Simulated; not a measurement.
# Phonon sideband

A model of a colour centre with displaced harmonic modes; the modes are chosen for illustration and stand for no material. The left panel shows one vibration and how strongly an electronic transition excites it, the right one the spectrum that follows at 300 K. The transition without any vibration lies at 7.546 eV (dashed).

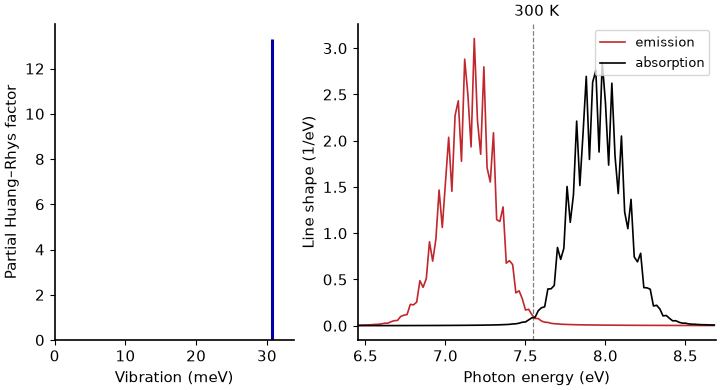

The Huang–Rhys factor is 13.30, the mean number of quanta that the transition leaves behind at low temperature, and the relaxation energy 0.41 eV. At absolute zero the zero-phonon line has a share exp(−13.30) = 1.7 × 10⁻⁶ of the line shape, before the factor of the photon energy that emission and absorption add, so the spectrum is all sideband. Emission peaks at 7.180 eV and absorption at 7.980 eV, on either side of the zero-phonon line.

Unless a measurement is named, the values are calculated.

The run (sum-sidebands (post-processing)) took 0.25 s on 1 thread of Arm Neoverse N1, shared host.
